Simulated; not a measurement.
CHFSn (triplet)

Input file:

```
crystal:
  periodic: [false, false, false]
  atoms:
    - {symbol: C, position_ang: [-3.194980, -1.913236, 0.150694]}
    - {symbol: F, position_ang: [-2.135721, 0.929829, 0.366237]}
    - {symbol: Sn, position_ang: [-1.360421, -0.866570, 0.551857]}
    - {symbol: H, position_ang: [-3.824107, -2.807152, 0.017158]}
basis:
  gaussian: {orbitals: def2-TZVPD}
magnetization: {spin_polarized: true, initial_magnetization: 2}
hamiltonian: {xc: pbe0}
output: {forces: true, orbitals: {seedname: orbitals}}
```

Run with:

```sh
dft run input.yaml --threads 1 --pin off --max-ram 2610MiB --events-out events.jsonl --progress --plain --runs-dir runs
```

Geometry: r2SCAN-D4/def2-SVP; core potentials replace the inner electrons of Sn.

All numbers below come from isolated molecule in a Gaussian basis; Kohn-Sham density functional theory, functional PBE0.

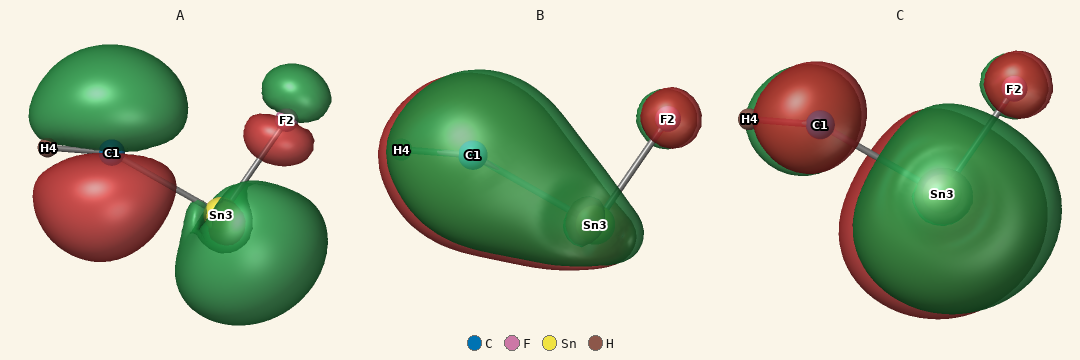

Figure 1. Three frontier orbitals at ±0.08 Å⁻³ᐟ² (green and red are the two phases), in no order.

### Order the three orbitals by energy and name them. All are α orbitals.

B is the HOMO−1 (α) (−7.49 eV). It lies mainly on C1 (about 70 %) and Sn3 (about 20 %); it changes sign across the molecular plane (π type). A is the HOMO (α) (−7.00 eV). Its weight (Hirshfeld) is mainly on C1 (about 55 %), Sn3 (about 30 %) and F2 (about 5 %); it is symmetric in the molecular plane (an in-plane orbital: σ, lone-pair or in-plane π type). C is the LUMO (α) (−2.39 eV). By Hirshfeld shares it lies mainly on Sn3 (about 80 %) and C1 (about 15 %); it changes sign across the molecular plane (π type).

### What is the gap between the highest occupied and lowest empty α orbitals?

4.61 eV between the orbital energies.

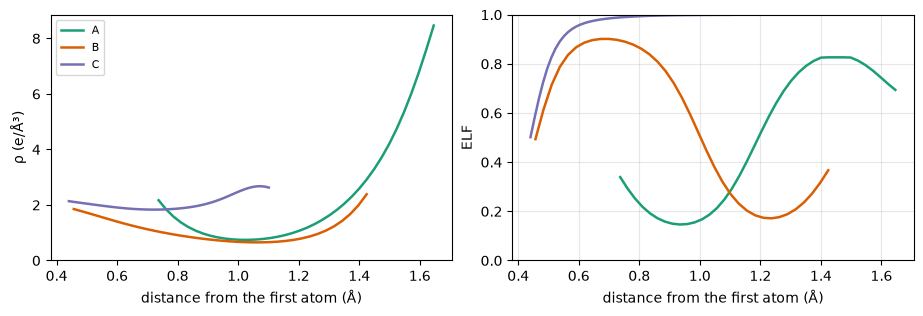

Figure 2. Electron density and ELF along straight lines between neighbouring atoms. The curves leave out the atomic cores.

### Which curve belongs to which contact (C–H, C–Sn and Sn–F)? The first atom named is at distance zero.

Curve A: Sn–F (1.97 Å): the density is about 0.76 e/Å³ at the midpoint; the ELF peaks at about 0.85 in the valence shell of F, 0.5 Å from its nucleus, and drops to about 0.15 between the two atoms. Curve B: C–Sn (2.15 Å): the density is about 0.65 e/Å³ at the midpoint; the ELF peaks at about 0.90 in the valence shell of C, 0.7 Å from its nucleus, and drops to about 0.15 between the two atoms. Curve C: C–H (1.10 Å): the density is about 2 e/Å³ at the midpoint; the ELF climbs to about 1 towards the hydrogen, as it does in any bond to H: an ordinary covalent bond to hydrogen.

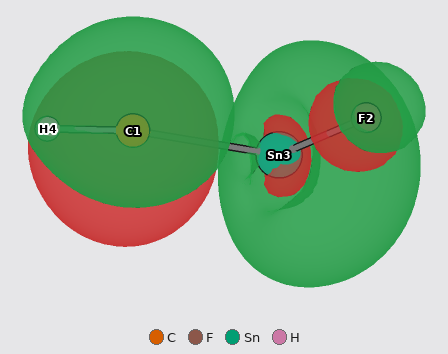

Figure 3. The HOMO (α) at ±0.08 Å⁻³ᐟ² (green and red are the two phases), seen from one side.

### Describe this orbital and give its energy.

By Hirshfeld shares it lies mainly on C1 (about 55 %), Sn3 (about 30 %) and F2 (about 5 %); it is symmetric in the molecular plane (an in-plane orbital: σ, lone-pair or in-plane π type). Its energy is −7.00 eV.

Timing: the run behind this (4 atoms in its input) took 8.4 s of wall time on one thread of AMD EPYC 7R43 (Zen 3). The host was shared with other jobs. The program was a development build.
